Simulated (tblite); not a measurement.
# Run report: C$_{4}$H$_{3}$BrClF, molecular dynamics (part 1 of 2)

C$_{4}$H$_{3}$BrClF, computed with GFN2-xTB Langevin dynamics, gas phase (tblite 0.8.0).

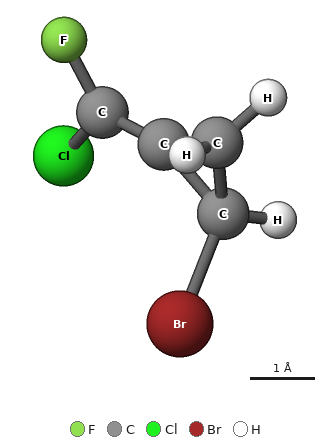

*The input geometry (ball-and-stick view, seen at a tilt).*

Bond lengths as drawn: Br–C 1.93 Å, C–C 1.31 to 1.51 Å, C–Cl 1.72 Å, C–F 1.34 Å and C–H 1.08 Å.

The input
```
{"job": {"kind": "md", "xc": "GFN2-xTB", "basis": "xTB", "temperature": 200, "steps": 2000, "every": 50}, "charge": 0, "multiplicity": 1}
F      2.136321     1.430407    -0.661853
C      1.390549     0.326612    -0.811542
Cl     1.986774    -0.715745    -2.044568
C      0.341221     0.088411    -0.067409
C     -0.616614     0.517053     0.962360
C     -0.788507    -0.786498     0.225207
Br    -2.208987    -0.947750    -1.078296
H     -1.279286     1.338051     0.723967
H     -0.317434     0.484674     2.001005
H     -0.635154    -1.730562     0.728601
```

The first line tells a small driver script what to run in tblite; the rest is the geometry in Å.

Hardware: 1 CPU thread, shared host.

Command:
```bash
OMP_NUM_THREADS=1 python <driver script> task.json out
```

Output
```
t/fs     T/K      E/eV
    0.0   169.5   -636.60907
   25.0    70.0   -636.46016
   50.0   158.6   -636.50156
   75.0   111.4   -636.44893
  100.0   129.3   -636.51601
  125.0    88.7   -636.50421
  150.0    76.5   -636.51041
  175.0   121.4   -636.46832
  200.0   124.5   -636.35383
  225.0   244.0   -636.38419
  250.0   155.7   -636.42045
  275.0   107.1   -636.46134
  300.0   127.0   -636.35475
  325.0   177.7   -636.51137
  350.0   116.9   -636.43961
  375.0   188.5   -636.51736
  400.0   151.1   -636.42383
  425.0   249.1   -636.41602
  450.0   181.2   -636.37243
  475.0   145.9   -636.38119
  500.0   141.9   -636.36215
  525.0   161.8   -636.29745
  550.0   217.1   -636.47272
  575.0   200.3   -636.47932
  600.0   147.1   -636.36502
  625.0   111.0   -636.33212
  650.0   186.0   -636.48260
  675.0   169.1   -636.40024
  700.0   241.7   -636.48001
  725.0   153.1   -636.49834
  750.0   121.1   -636.44298
  775.0   176.7   -636.48398
  800.0   185.5   -636.46196
  825.0   227.1   -636.48837
  850.0   202.7   -636.43135
  875.0   258.7   -636.40760
  900.0   212.5   -636.39485
  925.0   268.1   -636.39054
  950.0   301.6   -636.34912
  975.0   214.1   -636.23817
 1000.0   385.1   -636.44798
```

Trajectory as extended XYZ (Å, eV, eV/Å), 41 frames, from step=0 to step=40
```
10
Properties=species:S:1:pos:R:3:forces:R:3 step=0 time_fs=0.0 energy=-636.60907 temperature=169.5
F     2.1363    1.4304   -0.6619   -0.0038   0.0003   0.0027
C     1.3905    0.3266   -0.8115   -0.0019  -0.0004  -0.0026
Cl    1.9868   -0.7157   -2.0446   -0.0014  -0.0004   0.0008
C     0.3412    0.0884   -0.0674    0.0031  -0.0022   0.0055
C    -0.6166    0.5171    0.9624   -0.0007  -0.0001   0.0009
C    -0.7885   -0.7865    0.2252    0.0028  -0.0020  -0.0009
Br   -2.2090   -0.9478   -1.0783   -0.0007   0.0017  -0.0026
H    -1.2793    1.3381    0.7240   -0.0013   0.0016  -0.0020
H    -0.3174    0.4847    2.0010    0.0047   0.0065   0.0011
H    -0.6352   -1.7306    0.7286   -0.0008  -0.0049  -0.0030
10
Properties=species:S:1:pos:R:3:forces:R:3 step=1 time_fs=25.0 energy=-636.46016 temperature=70.0
F     2.1394    1.4112   -0.7056    0.3850   1.0640   0.4011
C     1.3720    0.3595   -0.8242   -0.3411  -1.2140  -0.2540
Cl    2.0372   -0.7143   -2.0135   -0.1706  -0.1252  -0.1573
C     0.3245    0.0735   -0.0950   -0.0426   0.6215   0.5239
C    -0.6143    0.4757    1.0001    0.1516  -0.6451  -2.4523
C    -0.7939   -0.8002    0.2123    0.2701  -0.5134   0.1131
Br   -2.2413   -0.9672   -1.0880    0.2124   0.0088   0.2903
H    -1.2579    1.2720    0.7487   -0.7060   0.7870  -0.1457
H    -0.3146    0.4605    1.9840    0.6455  -0.1920   1.8392
H    -0.5370   -1.7583    0.6724   -0.4043   0.2084  -0.1583
10
Properties=species:S:1:pos:R:3:forces:R:3 step=2 time_fs=50.0 energy=-636.50156 temperature=158.6
F     2.1072    1.4241   -0.6584   -0.2550  -0.4405  -0.0122
C     1.3877    0.2794   -0.8155    0.4140   0.7251  -0.0428
Cl    2.0373   -0.7214   -2.0364    0.0301  -0.1452  -0.1252
C     0.3156    0.0551   -0.1133   -1.2332  -0.2258   1.4014
C    -0.6599    0.4572    0.9624    0.4158   0.4059   0.5221
C    -0.8170   -0.8284    0.2225    0.0709  -0.2593  -0.2863
Br   -2.2519   -0.9816   -1.0918    0.1625  -0.0688   0.1599
H    -1.3336    1.3163    0.7948    0.4571  -0.6353  -0.0650
H    -0.3814    0.3515    2.0428   -0.0212   0.2636  -1.1163
H    -0.6707   -1.7733    0.7625   -0.0408   0.3803  -0.4357
10
Properties=species:S:1:pos:R:3:forces:R:3 step=3 time_fs=75.0 energy=-636.44893 temperature=111.4
F     2.0298    1.4050   -0.6059   -0.1169  -0.2373  -0.2626
C     1.3150    0.2850   -0.8556   -0.8221   0.0413   1.0124
Cl    1.9764   -0.7082   -2.0771    0.0229  -0.0088   0.0282
C     0.2494    0.0178   -0.0966    2.5913   1.0294  -2.0355
C    -0.6817    0.5281    0.8732   -0.3962   0.1229   1.8561
C    -0.8486   -0.8243    0.1874   -1.1140  -0.4066   0.5532
Br   -2.2867   -0.9719   -1.1152    0.0223  -0.0469   0.0289
H    -1.4196    1.2976    0.6256    0.5026  -0.1680   0.0151
H    -0.3150    0.5885    1.9453   -0.6847  -0.1929  -1.2556
H    -0.7312   -1.7542    0.7172   -0.0052  -0.1332   0.0600
10
Properties=species:S:1:pos:R:3:forces:R:3 step=4 time_fs=100.0 energy=-636.51601 temperature=129.3
F     2.0331    1.4046   -0.6347   -0.1101   0.0944   0.0811
C     1.2930    0.3132   -0.8377    0.5756  -0.6105  -0.7195
Cl    1.9441   -0.6880   -2.1014   -0.0080   0.0986   0.1223
C     0.2658   -0.0176   -0.1126   -0.4288   0.4346   0.1352
C    -0.7032    0.5710    0.8177   -0.5077  -0.5296  -0.8127
C    -0.9535   -0.7769    0.1720    0.5626   0.2607   0.0221
Br   -2.3138   -0.9998   -1.1473   -0.2006   0.0665  -0.2806
H    -1.2859    1.3962    0.4551   -0.1277   0.2965  -0.0352
H    -0.4925    0.5881    1.8424    0.2219   0.0884   1.2461
H    -0.8597   -1.6794    0.7454    0.0227  -0.1995   0.2412
10
Properties=species:S:1:pos:R:3:forces:R:3 step=5 time_fs=125.0 energy=-636.50421 temperature=88.7
F     2.0205    1.3989   -0.6665    0.0936   0.0590  -0.0717
C     1.3026    0.2754   -0.8635   -0.0252   0.4470   0.2839
Cl    1.9429   -0.6802   -2.1169    0.0185  -0.2693  -0.0979
C     0.2570    0.0548   -0.1092   -0.9145  -0.8621   0.3386
C    -0.7731    0.5676    0.8203    0.1530   0.3626  -0.3224
C    -0.9344   -0.7803    0.1769   -0.0945   0.6139  -0.6530
Br   -2.3352   -1.0094   -1.2099    0.5231   0.0029   0.4147
H    -1.3050    1.4604    0.4782   -0.0304  -0.4692   0.1213
H    -0.6151    0.5330    1.8814    0.2170   0.2300   0.2690
H    -0.8844   -1.6394    0.8300    0.0593  -0.1146  -0.2825
10
Properties=species:S:1:pos:R:3:forces:R:3 step=6 time_fs=150.0 energy=-636.51041 temperature=76.5
F     2.0041    1.4129   -0.6845    0.3050   0.3214   0.0712
C     1.2954    0.3022   -0.8542   -0.8583  -0.4297   0.2110
Cl    1.9294   -0.6942   -2.1254   -0.1714   0.0894   0.3254
C     0.2256    0.0587   -0.1119    0.9233   0.1148  -1.0125
C    -0.7730    0.5629    0.8222    0.0824  -0.0771   1.6086
C    -0.9421   -0.7755    0.1368    0.1798  -0.0333   0.1139
Br   -2.3127   -1.0127   -1.2379    0.2815   0.0581   0.2783
H    -1.3750    1.3883    0.4863   -0.1678   0.1382  -0.0341
H    -0.5609    0.6126    1.9402   -0.2406  -0.1978  -1.5235
H    -0.7585   -1.6919    0.6860   -0.3340   0.0161  -0.0384
10
Properties=species:S:1:pos:R:3:forces:R:3 step=7 time_fs=175.0 energy=-636.46832 temperature=121.4
F     1.9932    1.4227   -0.6745    0.2847   0.4657   0.2155
C     1.2877    0.3233   -0.8292    0.3117  -0.9799  -1.2166
Cl    1.8960   -0.7074   -2.1101    0.0988   0.1939   0.1690
C     0.2274   -0.0024   -0.1628   -0.8314   0.8219   1.0606
C    -0.7530    0.5464    0.8243    0.3939  -1.4733  -1.0136
C    -0.9541   -0.8099    0.0954    0.7069   0.6123   0.9893
Br   -2.2749   -1.0313   -1.2240   -0.5483   0.0599  -0.5442
H    -1.3161    1.3856    0.4936   -0.4500   0.3955  -0.1979
H    -0.5059    0.5749    1.8634    0.0606  -0.2025   0.3563
H    -0.8171   -1.7423    0.6304   -0.0271   0.1065   0.1817
10
Properties=species:S:1:pos:R:3:forces:R:3 step=8 time_fs=200.0 energy=-636.35383 temperature=124.5
F     1.9898    1.4184   -0.6619    0.0052  -0.1396  -0.4884
C     1.2695    0.3014   -0.9171   -0.9518   0.6113   1.8753
Cl    1.8612   -0.7541   -2.0453    0.6864  -0.6102  -0.9886
C     0.2430    0.0280   -0.1277   -0.4087   0.7845   0.5421
C    -0.8227    0.4814    0.8606    0.7357   0.6042  -1.0577
C    -0.8612   -0.8410    0.1791   -1.2958   0.8695  -1.3844
Br   -2.2574   -1.0419   -1.2322    0.3273  -0.1255   0.3371
H    -1.5164    1.2975    0.5954    0.5641  -0.5621   0.0003
H    -0.5432    0.4622    1.8878    0.0884   0.1418   0.5811
H    -0.8141   -1.6862    0.7757    0.2492  -1.5738   0.5832
10
Properties=species:S:1:pos:R:3:forces:R:3 step=9 time_fs=225.0 energy=-636.38419 temperature=244.0
F     2.0521    1.4578   -0.7363   -0.4293  -0.6281   0.2095
C     1.2871    0.3435   -0.7805    0.3039  -0.1449  -0.5085
Cl    1.8816   -0.8284   -1.9557   -0.1343   0.5038   0.3254
C     0.2193    0.0997   -0.0651   -0.0045   0.2348  -0.3128
C    -0.8168    0.4615    0.9113    0.3064   0.0502   0.9922
C    -0.9172   -0.8195    0.1183    1.2165  -1.1618   0.6228
Br   -2.2423   -1.0657   -1.2508    0.0475   0.0912   0.0280
H    -1.4438    1.3029    0.5890    0.1072  -0.4532   0.5444
H    -0.5425    0.3833    2.0177   -0.5797   0.2976  -1.6067
H    -0.5958   -1.8171    0.5561   -0.8337   1.2105  -0.2943
10
Properties=species:S:1:pos:R:3:forces:R:3 step=10 time_fs=250.0 energy=-636.42045 temperature=155.7
F     2.0238    1.4704   -0.7674    0.3606   0.3359   0.1929
C     1.3221    0.3499   -0.7468   -0.7534  -0.4361  -0.0943
Cl    1.9056   -0.8516   -1.8483    0.0741   0.1157  -0.0090
C     0.2238    0.1649   -0.0453    1.1537  -0.9718  -1.5158
C    -0.7892    0.4877    0.9003   -0.7685  -0.8605   0.1631
C    -0.8475   -0.8391    0.1266    0.4292  -0.2543   0.4337
Br   -2.2203   -1.0849   -1.2561    0.3905   0.1772   0.2738
H    -1.4782    1.2394    0.5938   -0.5152   0.4345   0.2082
H    -0.5319    0.4008    1.9316   -0.0879   0.2620   0.5660
H    -0.6200   -1.8430    0.5696   -0.2832   1.1974  -0.2186
10
Properties=species:S:1:pos:R:3:forces:R:3 step=11 time_fs=275.0 energy=-636.46134 temperature=107.1
F     2.0222    1.4900   -0.7028   -0.1965  -0.0708  -0.0327
C     1.2938    0.3729   -0.8104   -0.6825  -0.3397   0.6621
Cl    1.9743   -0.8181   -1.8320    0.2433  -0.0450  -0.3908
C     0.1888    0.1241   -0.1335   -0.2688  -0.2177   1.1391
C    -0.8309    0.4435    0.9232    0.2154  -0.2247  -1.1101
C    -0.8773   -0.8657    0.1644    0.1015   1.5854  -1.0422
Br   -2.1690   -1.0861   -1.2715   -0.2147   0.0793  -0.0314
H    -1.5702    1.2064    0.6780    0.2054  -0.1941   0.2244
H    -0.5387    0.3636    1.9601    0.0407   0.2390  -0.0399
H    -0.7754   -1.8117    0.6062    0.5560  -0.8118   0.6215
10
Properties=species:S:1:pos:R:3:forces:R:3 step=12 time_fs=300.0 energy=-636.35475 temperature=127.0
F     1.9830    1.3785   -0.6493    0.6636   1.4525   0.3335
C     1.2721    0.2884   -0.7486   -1.3460  -0.4849   0.4617
Cl    2.0444   -0.7654   -1.8730   -0.3233  -0.3915   0.0445
C     0.1277    0.1180   -0.0936    1.8993   0.5836  -0.8600
C    -0.9332    0.4293    0.8892    0.9597  -1.0961   0.7200
C    -0.8580   -0.8772    0.1197   -0.9996  -1.3866   0.2100
Br   -2.1436   -1.0897   -1.3022   -0.4011  -0.0797  -0.3126
H    -1.7564    1.0645    0.6262    0.0806   0.3818   0.1226
H    -0.6068    0.3712    1.9563   -0.5392   0.3344  -0.9361
H    -0.6539   -1.8889    0.4986    0.0059   0.6866   0.2163
10
Properties=species:S:1:pos:R:3:forces:R:3 step=13 time_fs=325.0 energy=-636.51137 temperature=177.7
F     1.9991    1.4220   -0.5659   -0.3705  -0.1814   0.1506
C     1.2765    0.3016   -0.7144    1.2106  -0.1741  -0.9702
Cl    2.0308   -0.7662   -1.8962   -0.1885   0.2706   0.3025
C     0.1985   -0.0190   -0.0818   -1.4252   0.2882   1.1102
C    -0.9183    0.3481    0.8508    0.9830  -1.0405  -0.2111
C    -0.9139   -0.9652    0.1021    0.7695   0.0692   0.1441
Br   -2.1314   -1.1081   -1.3495   -0.3325  -0.2834  -0.3315
H    -1.6159    1.0758    0.5127   -0.2953   0.5127  -0.0109
H    -0.7309    0.2908    1.9141   -0.0101   0.2391  -0.0324
H    -0.6829   -1.9161    0.5900   -0.3409   0.2998  -0.1512
10
Properties=species:S:1:pos:R:3:forces:R:3 step=14 time_fs=350.0 energy=-636.43961 temperature=116.9
F     1.9293    1.4422   -0.4820   -0.1176  -0.5418  -0.2883
C     1.2904    0.2714   -0.7563   -0.7570   0.5090   1.3957
Cl    1.9824   -0.7177   -1.9038    0.6764  -0.3724  -0.8393
C     0.2631   -0.1129   -0.0154    0.4272   0.2814  -0.8095
C    -0.8703    0.2638    0.8214   -0.7184   1.5031  -1.1507
C    -0.8802   -1.0164    0.0526   -0.0822  -0.3034   0.0574
Br   -2.1532   -1.1318   -1.4163    0.2605  -0.1593   0.0773
H    -1.4742    1.1169    0.3945    0.5054  -0.9354   0.7160
H    -0.7744    0.2521    1.8663   -0.0091   0.0582   1.0789
H    -0.7670   -1.9474    0.5964   -0.1852  -0.0395  -0.2374
10
Properties=species:S:1:pos:R:3:forces:R:3 step=15 time_fs=375.0 energy=-636.51736 temperature=188.5
F     1.8904    1.4141   -0.4392   -0.0786  -0.5603  -0.1740
C     1.2598    0.2359   -0.6952    0.3557   0.6129  -0.1691
Cl    2.0185   -0.6868   -1.9581   -0.1947   0.2523   0.4034
C     0.1680   -0.0743   -0.0496    0.2327  -0.7335  -0.5507
C    -0.9048    0.1989    0.8967    0.4504   0.0391   0.7599
C    -0.9136   -1.0583    0.0508   -0.1101   0.3984   0.0755
Br   -2.1617   -1.1656   -1.4627    0.2499  -0.0282   0.4225
H    -1.5519    1.0152    0.6184   -0.2107   0.0089   0.2846
H    -0.5977    0.1269    1.9676   -0.6725   0.0619  -0.8903
H    -0.7672   -2.0176    0.5237   -0.0222  -0.0515  -0.1618
10
Properties=species:S:1:pos:R:3:forces:R:3 step=16 time_fs=400.0 energy=-636.42383 temperature=151.1
F     1.9131    1.3634   -0.4271   -0.5699  -0.1089   0.2157
C     1.1687    0.2739   -0.7088    1.6447   0.1657  -0.8346
Cl    2.0354   -0.6254   -1.9627   -0.6283   0.1323   0.3733
C     0.0713   -0.0724   -0.1198    0.1850   0.3935   0.9251
C    -0.9346    0.1290    0.9619    1.1584  -1.3937  -0.4266
C    -0.9736   -1.0514    0.0103   -0.0839  -0.4230   0.2175
Br   -2.1458   -1.1681   -1.4871   -0.5540  -0.0166  -0.1600
H    -1.6369    0.8901    0.8526   -0.8854   1.0560   0.0162
H    -0.5948   -0.1296    1.9684   -0.2528   0.3397  -0.2805
H    -0.7473   -2.0313    0.4035   -0.0138  -0.1451  -0.0460
10
Properties=species:S:1:pos:R:3:forces:R:3 step=17 time_fs=425.0 energy=-636.41602 temperature=249.1
F     1.9402    1.3413   -0.3329    0.1354   0.7183   0.2005
C     1.2397    0.2895   -0.7312   -0.8843  -0.5795   1.2300
Cl    2.0378   -0.5639   -1.9432    0.1915  -0.4273  -0.7363
C     0.1905   -0.1612   -0.0457    2.5840   2.0959  -0.8369
C    -0.8749    0.0580    0.9308   -0.9751   0.6089  -0.4613
C    -0.8325   -1.0984   -0.0245   -2.1832  -1.3882  -0.3533
Br   -2.1754   -1.1525   -1.4730    0.1901   0.0164   0.1274
H    -1.6329    0.8386    0.7359    0.5861  -0.3609   0.0715
H    -0.7428   -0.1371    1.9675    0.2945  -0.0377   0.5566
H    -0.6793   -2.0928    0.3181    0.0610  -0.6460   0.2019
10
Properties=species:S:1:pos:R:3:forces:R:3 step=18 time_fs=450.0 energy=-636.37243 temperature=181.2
F     2.0631    1.4224   -0.2265   -1.2286  -1.8745  -0.4543
C     1.3626    0.2662   -0.6099    0.8469   0.7033  -0.4530
Cl    2.0578   -0.5698   -1.9751    0.2106   0.4287   0.3291
C     0.2592   -0.2036   -0.0936   -0.8985   0.6625   0.7844
C    -0.8613   -0.0374    0.8717   -0.1798   0.6746   0.2063
C    -0.8426   -1.1799   -0.0833    0.0826  -0.0463  -0.3687
Br   -2.2175   -1.1038   -1.4342   -0.0104  -0.0101  -0.3949
H    -1.6282    0.7621    0.7408    0.8072  -0.6132  -0.1332
H    -0.6794   -0.2173    1.9155    0.1562  -0.0938   0.2583
H    -0.7086   -2.2228    0.1755    0.2137   0.1688   0.2261
10
Properties=species:S:1:pos:R:3:forces:R:3 step=19 time_fs=475.0 energy=-636.38119 temperature=145.9
F     1.9951    1.3080   -0.2123    0.4597  -0.1111  -0.0457
C     1.3665    0.1803   -0.6178    1.0162   1.3027  -0.4458
Cl    2.1139   -0.5378   -1.9876   -0.0943  -0.0474   0.1173
C     0.2367   -0.1005   -0.0655   -0.5167  -1.3764  -1.1083
C    -0.7658   -0.0705    0.9550    0.7533  -0.7689   1.7737
C    -0.7978   -1.1444   -0.1037   -0.1301  -0.2149   0.0823
Br   -2.2394   -1.0692   -1.4149    0.2039   0.1199   0.0679
H    -1.4310    0.7387    0.9451   -1.0812   0.7236  -0.1087
H    -0.3902   -0.2815    1.9811   -0.4893  -0.1196  -0.6702
H    -0.5364   -2.1983    0.0291   -0.1215   0.4921   0.3375
10
Properties=species:S:1:pos:R:3:forces:R:3 step=20 time_fs=500.0 energy=-636.36215 temperature=141.9
F     2.0774    1.2539   -0.1729   -0.6101  -0.0496  -0.0456
C     1.3129    0.2667   -0.6829   -0.1459  -0.9371   0.4483
Cl    2.1844   -0.5075   -1.9908   -0.5419   0.2185   0.2048
C     0.2096   -0.1899   -0.0997    1.5801  -0.0923  -0.5395
C    -0.7445   -0.1268    0.9942   -0.0849   2.0302   2.2197
C    -0.8896   -1.1648    0.0038   -0.1507  -0.8608  -1.3813
Br   -2.2423   -1.0690   -1.3757   -0.1875   0.0339   0.0012
H    -1.3735    0.7503    1.1066   -0.2779  -0.0958  -0.4027
H    -0.4056   -0.4023    1.9975    0.0778  -0.1529  -0.2470
H    -0.7816   -2.1921    0.3205    0.3411  -0.0942  -0.2578
```

Time and hardware: the tblite run behind this (10 atoms in its input) took 17 s on one thread of Arm Neoverse N1, with a peak memory of 0.18 GiB. The machine was shared with other jobs.
